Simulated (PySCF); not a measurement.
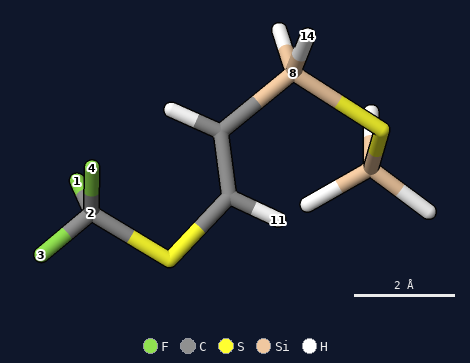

Fig. 1: The input geometry (stick view, seen at a tilt; atoms are numbered from 1 in the order of the input).

C₃H₇F₃S₂Si₂: NMR shielding calculation

C₃H₇F₃S₂Si₂, computed with GIAO PBE0/pcSseg-1 NMR shielding, non-relativistic, gas phase (PySCF 2.14.0).

The geometry comes from this level: GFN2-xTB. It belongs to a series of runs on one base structure; here: H on C replaced by SCF3. Figures and captions count atoms from 1; the log counts them from 0 in places.

What the program printed
```
coarse grid: 17352 points
cycle   1  E = -1792.1622795094  dE =  1.304e+00  |g| = 9.544e-01  |ddm| = 3.912e+00
cycle   2  E = -1791.9676897198  dE =  1.946e-01  |g| = 1.475e+00  |ddm| = 1.407e+00
cycle   3  E = -1792.3334866679  dE = -3.658e-01  |g| = 6.712e-02  |ddm| = 8.290e-01
cycle   4  E = -1792.3341871783  dE = -7.005e-04  |g| = 4.362e-02  |ddm| = 1.334e-01
cycle   5  E = -1792.3346431990  dE = -4.560e-04  |g| = 1.126e-02  |ddm| = 6.071e-02
cycle   6  E = -1792.3346703916  dE = -2.719e-05  |g| = 4.892e-03  |ddm| = 1.511e-02
cycle   7  E = -1792.3346763184  dE = -5.927e-06  |g| = 7.715e-04  |ddm| = 4.489e-03
final grid: 153384 points
cycle   8  E = -1792.4162491367  dE = -4.574e-05  |g| = 7.838e-03  |ddm| = 2.971e-02
cycle   9  E = -1792.4162367062  dE =  1.243e-05  |g| = 1.051e-02  |ddm| = 1.728e-02
cycle  10  E = -1792.4162631105  dE = -2.640e-05  |g| = 9.875e-04  |ddm| = 1.124e-02
cycle  11  E = -1792.4162633153  dE = -2.047e-07  |g| = 4.570e-04  |ddm| = 1.386e-03
cycle  12  E = -1792.4162633641  dE = -4.888e-08  |g| = 1.113e-04  |ddm| = 4.205e-04
cycle  13  E = -1792.4162633668  dE = -2.653e-09  |g| = 3.469e-05  |ddm| = 1.292e-04
cycle  14  E = -1792.4162633671  dE = -2.597e-10  |g| = 7.761e-06  |ddm| = 4.003e-05
```

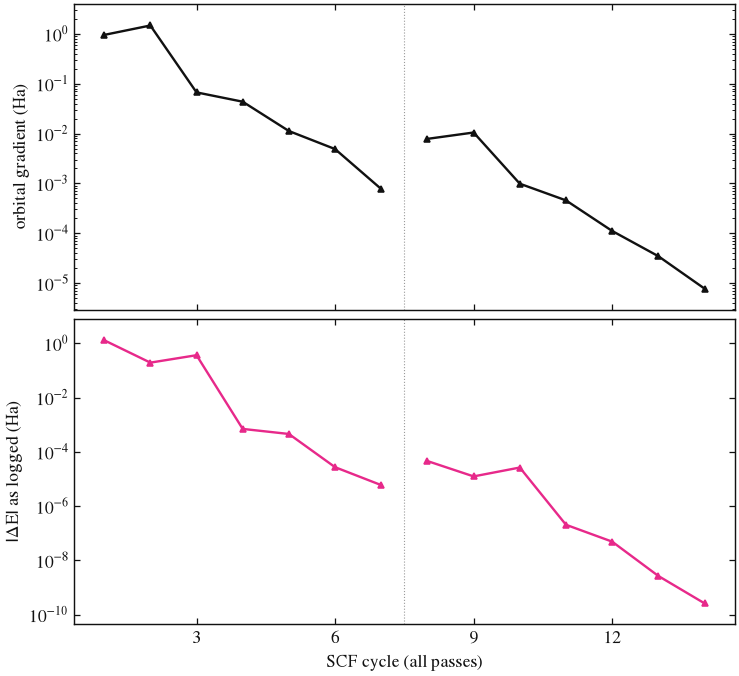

Fig. 2: Convergence of the self-consistent field: orbital gradient and size of the energy change against the SCF cycle. The dotted line marks the change from a coarse to the final integration grid. The first 7 cycles use a coarse grid, the final grid takes over at cycle 8, and the field converges after 14 cycles in all.

```
converged SCF energy = -1792.4162633671

GIAO shielding tensors (ppm)
atom      isotropic    diamagn.    paramagn.     s11        s22        s33       span
  0 F      219.531     478.505    -258.975    141.711    199.697    317.185    175.474
  1 C       45.751     248.632    -202.881     35.468     47.818     53.968     18.501
  2 F      230.272     465.102    -234.830    162.611    203.581    324.625    162.014
  3 F      223.247     475.818    -252.571    144.080    206.053    319.608    175.528
  4 S      304.543    1054.748    -750.204     86.627    305.738    521.265    434.638
  5 C       42.741     260.205    -217.464    -67.007     54.490    140.741    207.748
  6 C       64.405     262.757    -198.352    -33.864     52.358    174.721    208.585
  7 Si     383.382     880.752    -497.370    327.678    396.085    426.384     98.706
  8 S      845.571    1060.599    -215.028    816.659    846.901    873.151     56.492
  9 Si     406.320     879.906    -473.586    371.405    394.856    452.700     81.295
 10 H       25.092      33.736      -8.644     20.733     23.175     31.367     10.634
 11 H       25.552      34.982      -9.431     22.332     23.046     31.277      8.945
 12 H       26.656      29.967      -3.311     22.472     25.281     32.214      9.743
 13 H       26.520      28.722      -2.202     22.085     24.852     32.623     10.538
 14 H       27.129      30.819      -3.690     21.985     27.700     31.702      9.717
 15 H       27.073      28.679      -1.606     23.160     24.544     33.515     10.354
 16 H       27.049      28.881      -1.831     23.046     24.716     33.386     10.341
```

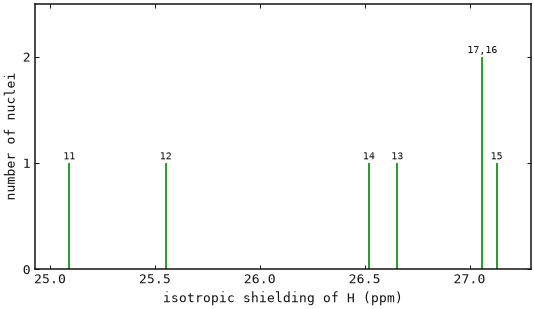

Fig. 3: Isotropic shieldings of the hydrogen nuclei in this fixed geometry, labelled by atom number; shielding grows to the right, so chemical shift grows to the left. The least shielded is H11 (25.1 ppm), the most shielded H15 (27.1 ppm).

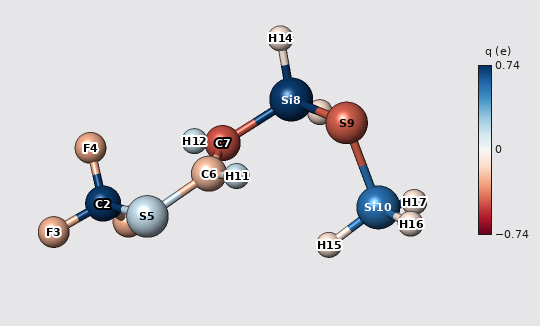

Fig. 4: IAO charges, as the colour of each atom (ball-and-stick view, seen at a tilt; atoms are numbered from 1 in the order of the input). By element: F −0.27 to −0.26, C −0.46 to +0.70, S −0.44 to +0.18, Si +0.55 to +0.71 and H −0.12 to +0.17 e.

This output came from the following input.

The input
```
{"job": {"kind": "nmr", "xc": "PBE0", "basis": "pcSseg-1"}, "charge": 0, "multiplicity": 1}
F     -2.951525    -1.491481    -0.315326
C     -3.319933    -0.481883     0.478117
F     -4.441945    -0.845528     1.088427
F     -3.608703     0.551619    -0.314483
S     -2.055650    -0.072946     1.732841
C     -0.685071     0.436275     0.746262
C     -0.544273     0.438583    -0.568889
Si     1.023310     1.054086    -1.414645
S      2.563002     1.306209     0.061657
Si     3.150854    -0.695976     0.586263
H      0.098811     0.772313     1.409659
H     -1.339203     0.102071    -1.216175
H      1.446927     0.067848    -2.404386
H      0.847117     2.389888    -1.961819
H      1.959953    -1.431836     0.996557
H      4.087932    -0.480083     1.672865
H      3.761400    -1.308207    -0.586836
```

The first line tells a small driver script what to run in PySCF; the rest is the geometry in Å.

Launch command:
```bash
OMP_NUM_THREADS=1 python <driver script> task.json out
```

Summary

- outcome: converged
- total energy: −1792.416263 hartree
- HOMO: −7.34 eV
- LUMO: −0.93 eV
- dipole moment: 1.36 D
- isotropic shielding, F: 219.5 to 230.3 ppm
- isotropic shielding, C: 42.7 to 64.4 ppm
- isotropic shielding, S: 304.5 to 845.6 ppm
- isotropic shielding, Si: 383.4 to 406.3 ppm
- isotropic shielding, H: 25.1 to 27.1 ppm
- hardware: 1 CPU thread, shared host
- wall time: 45 s
- peak memory: 1.1 GiB

Hardware used: one thread of Intel Xeon 6975P-C. The machine was shared with other jobs.
